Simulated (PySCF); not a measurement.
**Run report: B2F4, excited-state calculation**

- system: B2F4 (diboron tetrafluoride)
- method: TDDFT PBE0/def2-SVPD, vertical, gas phase, core orbitals frozen in the response (PySCF 2.14.0)

The geometry comes from this level: GFN2-xTB.

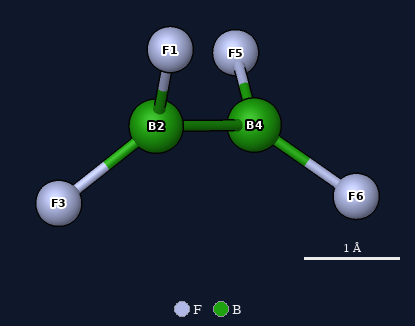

**Figure 1.** The structure as given in the input (ball-and-stick view, seen at a tilt; atoms are numbered from 1 in the order of the input).

Input file:
```
{"job": {"kind": "uv", "xc": "PBE0", "basis": "def2-SVPD", "nstates": 6, "ntriplets": 2}, "charge": 0, "multiplicity": 1}
F     -1.582180    -1.002608     0.454368
B     -0.848583    -0.069620    -0.113962
F     -1.559894     0.742647    -0.866128
B      0.849359     0.071296     0.105362
F      1.406647     0.761650     1.077113
F      1.737775    -0.501375    -0.678326
```

The first line tells a small driver script what to run in PySCF; the rest is the geometry in Å.

Hardware: 1 CPU thread, shared host.

Launch command:
```bash
OMP_NUM_THREADS=1 python <driver script> task.json out
```

Output:
```
coarse grid: 6520 points
cycle   1  E = -448.3742176033  dE =  6.738e-01  |g| = 7.700e-01  |ddm| = 3.350e+00
cycle   2  E = -448.2410283598  dE =  1.332e-01  |g| = 1.204e+00  |ddm| = 1.486e+00
cycle   3  E = -448.4768282763  dE = -2.358e-01  |g| = 1.721e-02  |ddm| = 8.490e-01
cycle   4  E = -448.4768783413  dE = -5.006e-05  |g| = 5.594e-03  |ddm| = 3.396e-02
cycle   5  E = -448.4768834129  dE = -5.072e-06  |g| = 6.270e-04  |ddm| = 7.141e-03
final grid: 68832 points
cycle   6  E = -448.5310645412  dE = -5.824e-05  |g| = 1.743e-03  |ddm| = 3.993e-02
cycle   7  E = -448.5310648791  dE = -3.379e-07  |g| = 1.246e-03  |ddm| = 3.930e-03
cycle   8  E = -448.5310650854  dE = -2.063e-07  |g| = 5.180e-04  |ddm| = 1.419e-03
cycle   9  E = -448.5310651282  dE = -4.280e-08  |g| = 1.009e-04  |ddm| = 4.878e-04
cycle  10  E = -448.5310651299  dE = -1.737e-09  |g| = 2.557e-05  |ddm| = 1.131e-04
cycle  11  E = -448.5310651300  dE = -9.607e-11  |g| = 1.017e-05  |ddm| = 2.662e-05
```

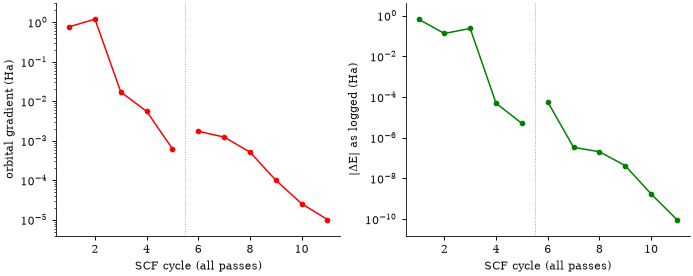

**Figure 2.** Convergence of the self-consistent field: orbital gradient and size of the energy change against the SCF cycle. The dotted line marks the change from a coarse to the final integration grid. The first 5 cycles use a coarse grid, the final grid takes over at cycle 6, and the field converges after 11 cycles in all.

```
converged SCF energy = -448.5310651300

Static polarisability (au): isotropic 27.713, principal 26.225 26.411 30.505

Singlet excitations
state   eV       nm        f      main configurations
  1   7.7122    160.8   0.04304   H->L 0.97
  2   7.7904    159.1   0.04299   H->L+1 0.97
  3   9.2436    134.1   0.00000   H-1->L 0.55, H-2->L+1 0.32, H-1->L+1 0.12
  4   9.2493    134.0   0.00007   H-2->L 0.54, H-1->L+1 0.33, H-2->L+1 0.11
  5   9.7431    127.3   0.00000   H->L+2 0.98
  6   9.9802    124.2   0.00002   H-2->L+1 0.48, H-1->L 0.39

Triplet excitations (Tamm-Dancoff, eV): 6.3959 6.4882
```

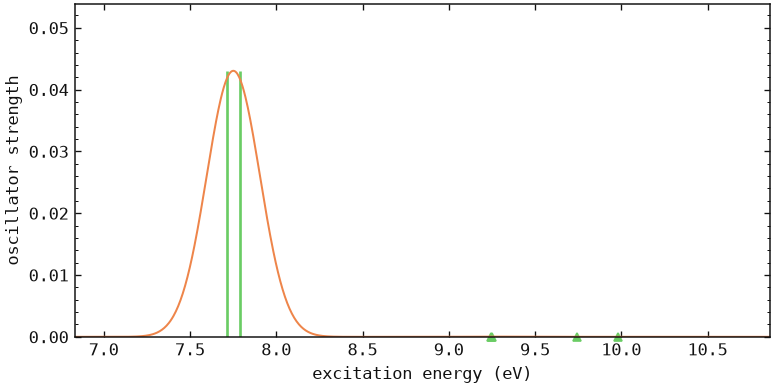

**Figure 3.** Computed excitations as sticks (degenerate states added up, dark ones marked on the axis), with a Gaussian envelope of 0.35 eV full width at half maximum, scaled to the tallest. Of the 6 states the lowest lies at 7.71 eV (f = 0.043); the strongest line is at 7.71 eV, or 161 nm (f = 0.043).

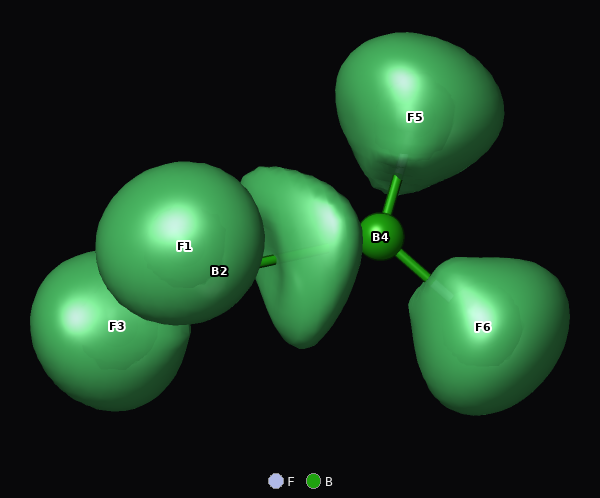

**Figure 4.** Isosurface of the ELF at 0.75 (green), seen at a tilt. Only the valence region is drawn (cores and ρ < 0.01 e/Å³ removed). Profiles from the grid: B–F (1.32 Å): the ELF peaks at about 0.85 between the atoms (a shared but strongly polarised pair). B–B (1.72 Å): the ELF peaks at about 1 between the atoms, which marks localised, shared-pair bonding.

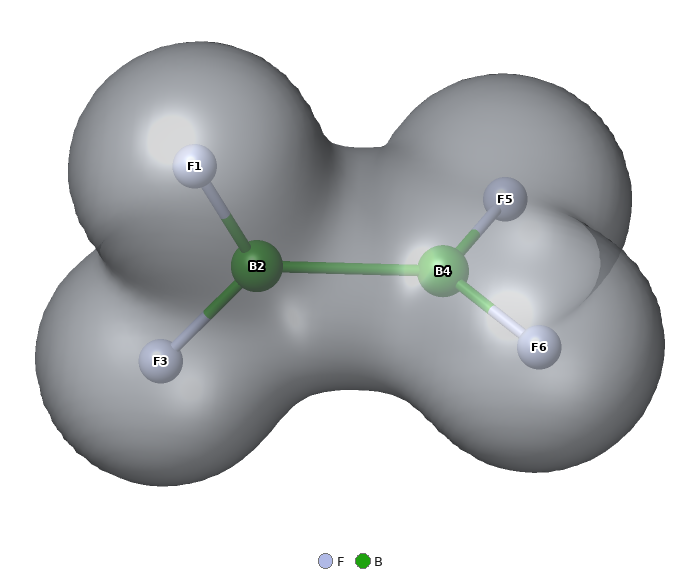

**Figure 5.** Isosurface of the electron density at 0.1 e/Å³ (grey), seen at a tilt. At this value the surface is in one piece. On the grid the lowest density along these lines, outside the cores, is 1.6 e/Å³ (B–F, 1.32 Å) and 1.1 e/Å³ (B–B, 1.72 Å).

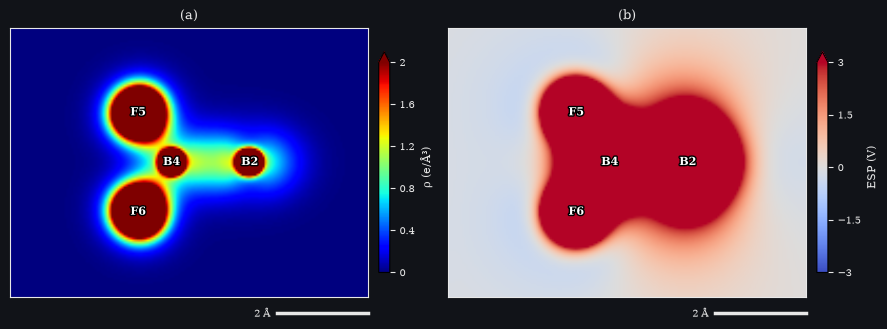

**Figure 6.** (a) total electron density; (b) electrostatic potential on the plane of atoms F5, B4 and F6.

Summary:

| quantity | value |
| --- | --- |
| outcome | converged |
| total energy | −448.531065 hartree |
| HOMO | −10.49 eV |
| LUMO | −1.18 eV |
| dipole moment | 0.01 D |
| mean polarisability | 27.71 a.u. |
| lowest singlet excitation | 7.71 eV |
| wall time | 7.4 s |
| peak memory | 0.54 GiB |

Hardware used: one thread of Arm Neoverse V2. The machine was shared with other jobs.
